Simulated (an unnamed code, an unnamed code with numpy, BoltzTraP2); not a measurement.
# SrTlBr3 (invented, started as perovskite): Seebeck coefficient, 300 K against p-type doping, fitted and tested on a withheld row

System: SrTlBr3 (invented, started as perovskite), 1 Tl, 1 Sr and 3 Br in the cell, space group Pm-3m. Cell as run: a = 5.725, b = 5.725, c = 5.725 Å, angles 90.0, 90.0, 90.0°, 5 atoms. From the study “Carriers in SrTlBr3 (invented, started as perovskite)”.

Method: DFT LDA, scalar-relativistic, plane waves, PAW (unnamed code). Settings shared by all rows: cutoff 420 eV. The valence top is 3-fold degenerate, so holes have several branches whose masses depend on direction. Spin–orbit coupling, left out here, would split a branch off, which lowers the hole density of states and the p-type Seebeck coefficient. Semilocal functionals usually give gaps that are too small, and light masses that are too light along with them. Spin–orbit coupling is left out, which can shift and split bands of the heavier elements. The structure was built on a prototype and is not known to exist; its stability against other structures was not tested.

Boltzmann transport in rigid bands with a constant relaxation time, without phonon drag. Mean of the diagonal.

The table, with one value held back:

```csv
p-type doping (cm⁻³),"Seebeck coefficient, 300 K (μV/K)"
1.000e17,919.5
1.000e18,721.1
3.000e18,626.5
1.000e19,?
3.000e19,428.1
1.000e20,324.7
3.000e20,231.0
1.000e21,132.4
```

Q: What Seebeck coefficient, 300 K should the row at p-type doping = 1.000e19 cm⁻³ hold? Fit a suitable law to the other rows.

**Law.** For a non-degenerate semiconductor the Seebeck coefficient moves by (k/e) ln 10 = 198 μV/K for each decade of carriers, a straight line in log10 n. Only rows with |S| over 200 μV/K (a picked bound, near the onset of degeneracy) and past any maximum of |S| are used. In symbols, S = c0 + c1 log10 n, with Seebeck coefficient, 300 K in μV/K.

**Fit.** Least squares on 6 rows: the means are 18.9052 for log10 n and 541.817 for the value; the sums about the means are Sxx = 8.62863 and Sxy = -1709.38. So c1 = Sxy/Sxx = -198.105 and c0 = 541.817 − c1 × 18.9052 = 4287.03.

```csv
p-type doping (cm⁻³),log10 n,computed,fit,computed − fit
1.000e17,17,919.5,919.24,0.26
1.000e18,18,721.1,721.14,-0.04
3.000e18,18.477,626.5,626.64,-0.14
3.000e19,19.477,428.1,428.54,-0.44
1.000e20,20,324.7,324.93,-0.23
3.000e20,20.477,231.0,230.43,0.57
```

The slope is -198 μV/K a decade, 100 % of the non-degenerate 198.

**Prediction.** At p-type doping = 1.000e19 cm⁻³, log10 n = 19, so the law predicts 523.03 μV/K. The computed value is 522.7 μV/K, 0.33 below the prediction (0.1 % of it). The row lies between fitted rows, so this is an interpolation. The miss is about equal to the rms residual of the fit, 0.33.

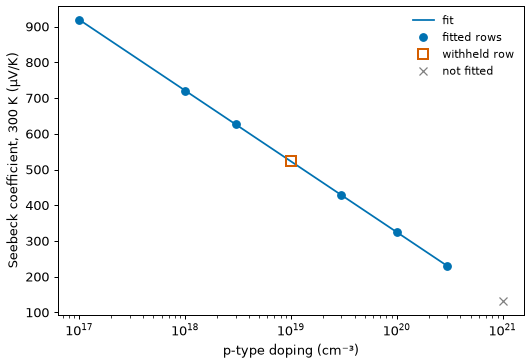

The rows, the fitted law and the withheld row.

Measured cost of this study's runs, whether or not they are used above (unnamed code, LDA, SrTlBr3, 5 atoms, k-mesh 4×4×4, cutoff 420 eV), all on 4 threads of Arm Neoverse V2, shared host:

| run | dense mesh | runs | wall time |
| --- | --- | --- | --- |
| SCF | – | 2 | 0.96 to 24 s each |
| cell relaxation | – | 3 | 1.8 to 6.4 s each |
| SCF, dense-mesh levels and bands, from a saved state | 10×10×10 | 1 | 5.3 s |
| SCF and states at listed k-points, from a saved state | – | 1 | 9.3 s |

[Launcher and loader lines and one remark on files are left out of these logs.]

[Logs are printed without paths, hosts, clocks, repeated set-up lines and the standing remarks that a program may print on its own settings, such as how far it seeks lower states.]

[Hosts, paths, dates, database ids (printed as entryN), source tags and the programs' standing remarks are cut or masked in the printed files.]
